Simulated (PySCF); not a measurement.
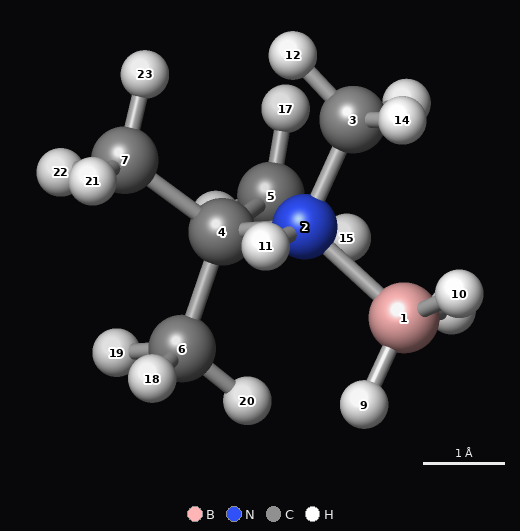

Figure 1. The structure as given in the input (ball-and-stick view, seen at a tilt; atoms are numbered from 1 in the order of the input).

## Run report: C$_{5}$H$_{16}$BN, excited-state calculation

C$_{5}$H$_{16}$BN, computed with TDDFT PBE0/def2-SVPD, vertical, gas phase, core orbitals frozen in the response (PySCF 2.14.0).

The geometry comes from this level: GFN2-xTB.

### The input
```
{"job": {"kind": "uv", "xc": "PBE0", "basis": "def2-SVPD", "nstates": 6, "ntriplets": 2}, "charge": 0, "multiplicity": 1}
B      1.514270    -1.417063     0.561974
N      0.745250     0.058295     0.478857
C      1.658040     1.009156    -0.153593
C     -0.642496     0.104552    -0.059421
C     -0.639466    -0.138303    -1.567095
C     -1.474429    -0.980052     0.626030
C     -1.282265     1.465286     0.254222
H      1.556669    -1.873668    -0.536970
H      0.910654    -2.095607     1.331242
H      2.602256    -1.166795     0.985900
H      0.678065     0.293943     1.465417
H      1.258785     2.024014    -0.178502
H      1.877353     0.674189    -1.164059
H      2.592205     1.015550     0.401889
H     -0.049933    -1.022078    -1.791952
H     -1.656901    -0.303241    -1.912179
H     -0.232648     0.710310    -2.111474
H     -1.433891    -0.873890     1.708019
H     -2.512771    -0.903754     0.312439
H     -1.100628    -1.962967     0.363144
H     -1.226342     1.685534     1.319551
H     -2.331815     1.445120    -0.027693
H     -0.814716     2.278454    -0.295666
```

The first line tells a small driver script what to run in PySCF; the rest is the geometry in Å.

Launch command:
```bash
OMP_NUM_THREADS=1 python <driver script> task.json out
```

### Log
```
coarse grid: 17504 points
cycle   1  E = -279.1075870725  dE =  4.113e-01  |g| = 5.061e-01  |ddm| = 1.304e+01
cycle   2  E = -279.1168857186  dE = -9.299e-03  |g| = 5.049e-01  |ddm| = 4.230e+00
cycle   3  E = -279.1846412543  dE = -6.776e-02  |g| = 5.077e-02  |ddm| = 1.730e+00
cycle   4  E = -279.1850523272  dE = -4.111e-04  |g| = 2.933e-02  |ddm| = 1.735e-01
cycle   5  E = -279.1852456855  dE = -1.934e-04  |g| = 5.450e-03  |ddm| = 8.778e-02
cycle   6  E = -279.1852527701  dE = -7.085e-06  |g| = 1.576e-03  |ddm| = 1.821e-02
final grid: 164192 points
cycle   7  E = -279.2278199492  dE = -1.520e-04  |g| = 1.089e-02  |ddm| = 7.340e-01
cycle   8  E = -279.2278129207  dE =  7.028e-06  |g| = 1.210e-02  |ddm| = 1.400e-01
cycle   9  E = -279.2278514255  dE = -3.850e-05  |g| = 1.299e-03  |ddm| = 3.978e-02
cycle  10  E = -279.2278517925  dE = -3.670e-07  |g| = 4.714e-04  |ddm| = 4.390e-03
cycle  11  E = -279.2278518391  dE = -4.661e-08  |g| = 9.987e-05  |ddm| = 2.359e-03
cycle  12  E = -279.2278518412  dE = -2.006e-09  |g| = 3.873e-05  |ddm| = 6.198e-04
cycle  13  E = -279.2278518415  dE = -3.521e-10  |g| = 5.084e-06  |ddm| = 1.152e-04
```

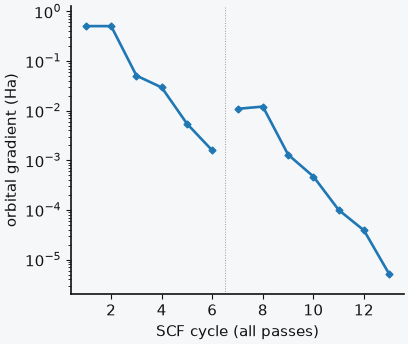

Figure 2. Convergence of the self-consistent field: orbital gradient against the SCF cycle. The dotted line marks the change from a coarse to the final integration grid. The first 6 cycles use a coarse grid, the final grid takes over at cycle 7, and the field converges after 13 cycles in all.

```
converged SCF energy = -279.2278518415

Static polarisability (au): isotropic 86.802, principal 80.823 87.001 92.583

Singlet excitations
state   eV       nm        f      main configurations
  1   6.7443    183.8   0.01121   H->L 0.93
  2   6.9547    178.3   0.01127   H-1->L 0.95
  3   7.6658    161.7   0.00635   H->L+1 0.84
  4   7.7750    159.5   0.01236   H->L+2 0.81
  5   7.8436    158.1   0.00671   H-1->L+1 0.83
  6   7.9420    156.1   0.01487   H-1->L+2 0.83

Triplet excitations (Tamm-Dancoff, eV): 6.6658 6.8616
```

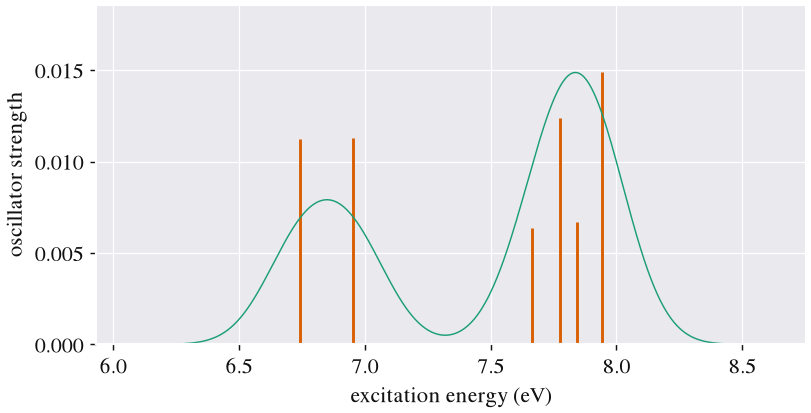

Figure 3. Computed excitations as sticks (degenerate states added up, dark ones marked on the axis), with a Gaussian envelope of 0.35 eV full width at half maximum, scaled to the tallest. Of the 6 states the lowest lies at 6.74 eV (f = 0.011); the strongest line is at 7.94 eV, or 156 nm (f = 0.015).

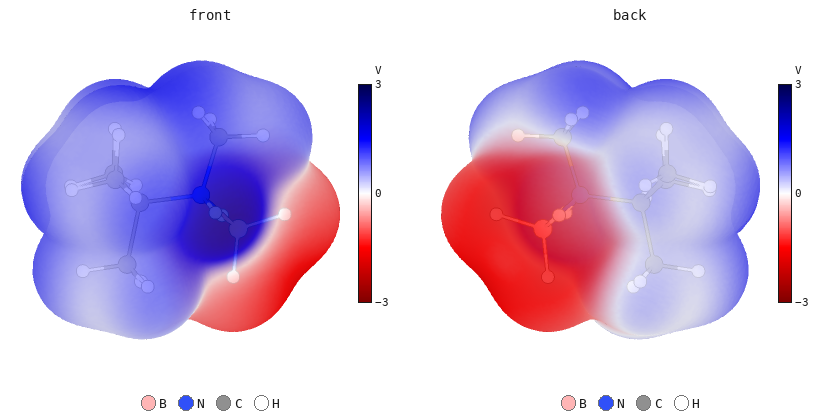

Figure 4. The electrostatic potential painted on the density surface at 0.002 e/bohr³, seen at a tilt and from behind; the colour scale runs from red (negative) to blue (positive). Its dipole moment is 5.01 D.

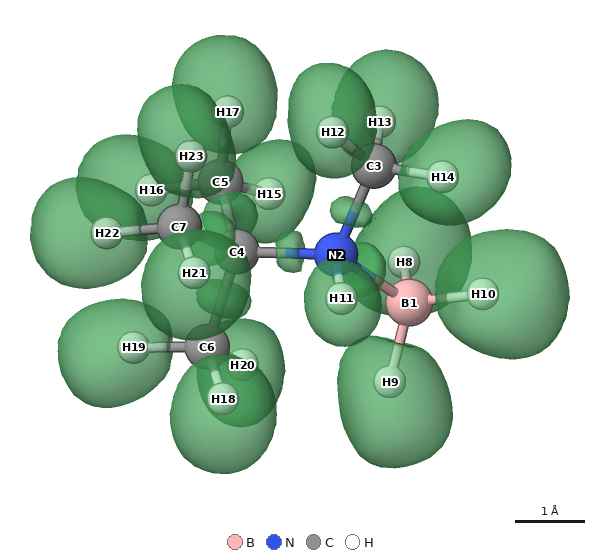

Figure 5. Isosurface of the electron localisation function at 0.85 (green), seen at a tilt. Core shells and regions of very low density are left out. Values along the shortest contacts: C–N (1.46 Å): the ELF peaks at about 0.95 between the atoms (localised, shared-pair bonding). C–C (1.53 Å): the ELF peaks at about 0.95 between the atoms (a shared electron pair).

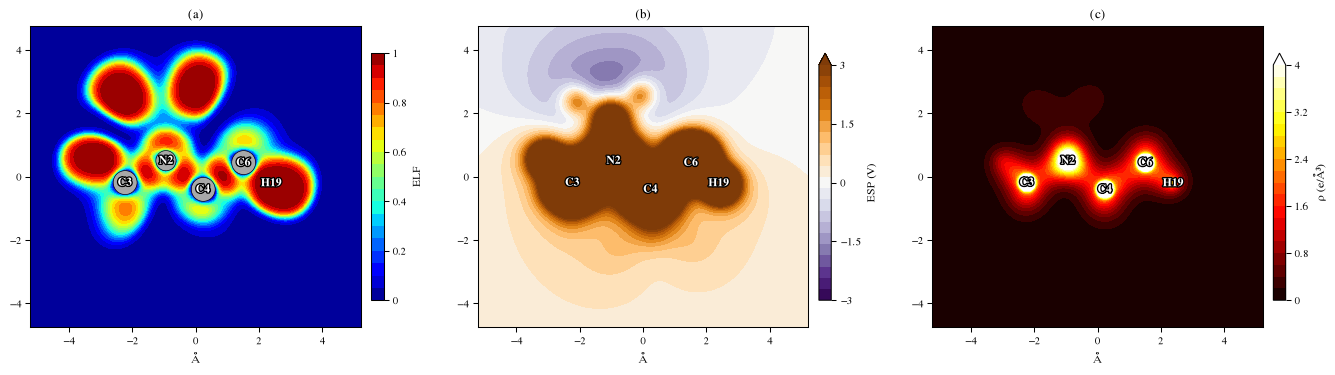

Figure 6. (a) electron localisation function; (b) electrostatic potential; (c) total electron density on the plane of atoms C4, C6 and H19. Grey discs, where drawn, cover atomic cores. The section cuts through N, C and H sites. C–N (1.46 Å): ρ at the midpoint is about 1.9 e/Å³; the ELF peaks at about 0.95 between the atoms, which marks localised, shared-pair bonding. C–C (1.53 Å): ρ is about 1.7 e/Å³ halfway; the ELF peaks at about 0.95 between the atoms (localised, shared-pair bonding). C–H (1.09 Å): ρ is about 1.9 e/Å³ halfway; the ELF climbs to about 1 towards the hydrogen, as it does in any bond to H; a covalent bond by its length.

### Results in brief

- outcome: converged
- total energy: −279.227852 hartree
- HOMO: −7.52 eV
- LUMO: 0.22 eV
- dipole moment: 5.01 D
- mean polarisability: 86.80 a.u.
- lowest singlet excitation: 6.74 eV
- hardware: 1 CPU thread, shared host
- wall time: 1.7 min
- peak memory: 1.1 GiB

Hardware: one thread of Arm Neoverse N1. The machine was shared with other jobs.
